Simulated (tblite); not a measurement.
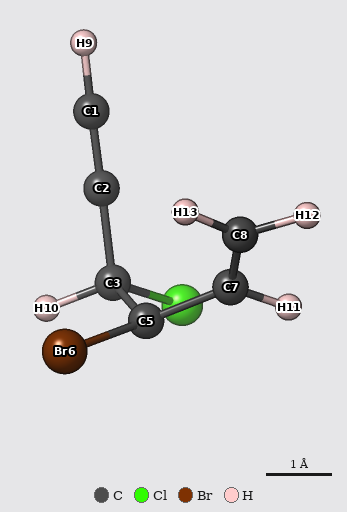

This is the input geometry for a relaxation of C$_{6}$H$_{5}$BrCl (multiplicity 2). A ball-and-stick model, seen from a free direction.

Computed with GFN2-xTB geometry optimisation, gas phase (tblite).

```xyz
13

C    -1.7807    1.1592    1.1980
C    -1.4769    0.1563    0.5902
C    -1.0584   -1.0688   -0.1144
Cl   -1.8131   -1.1486   -1.7326
C     0.4116   -1.1241   -0.1867
Br    1.3219   -1.8570    1.2783
C     1.0661   -0.0002   -0.8898
C     1.7612    0.9681   -0.2779
H    -2.0615    2.0568    1.7135
H    -1.4143   -1.9057    0.5268
H     0.9687    0.0277   -1.9867
H     2.1800    1.7290   -0.9440
H     1.8909    1.0077    0.8075
```

**Where does the relaxation end?**

The energy falls by 0.731 eV in 108 geometry steps. The largest moves after the best rigid fit, 1.91 Å, are those of H11 and H13. Largest moves by element: H 1.91 Å, Br 0.79 Å, C 0.73 Å, Cl 0.47 Å. Near-neighbour distances that change, for instance: C5–C7 1.478 → 1.395 Å, C3–Cl4 1.787 → 1.868 Å, C2–C3 1.474 → 1.440 Å, C1–H9 1.073 → 1.049 Å. Among the angles between lasting bonds that change: C3–C5–C7 115.9° → 123.1°, Cl4–C3–H10 110.7° → 103.9°, C2–C3–H10 105.0° → 111.0°. The run took 0.71 s on 1 thread of Arm Neoverse V2 (shared host).

The structure at the end:

```xyz
13

C    -2.4131    1.1741    0.8376
C    -1.7851    0.1937    0.5583
C    -1.0374   -0.9823    0.1937
Cl   -1.6349   -1.5092   -1.4957
C     0.4164   -0.7526    0.1174
Br    1.5073   -2.2116    0.5962
C     0.9756    0.4250   -0.3791
C     2.2963    0.6869   -0.5332
H    -2.9666    2.0260    1.0997
H    -1.2955   -1.8255    0.8377
H     0.2502    1.1823   -0.6511
H     2.6312    1.6294   -0.9243
H     3.0510   -0.0358   -0.2748
```

After the run, drawn alike:

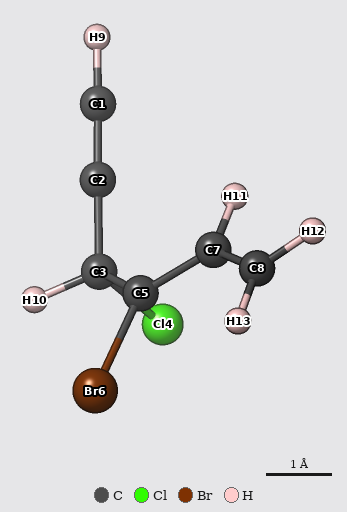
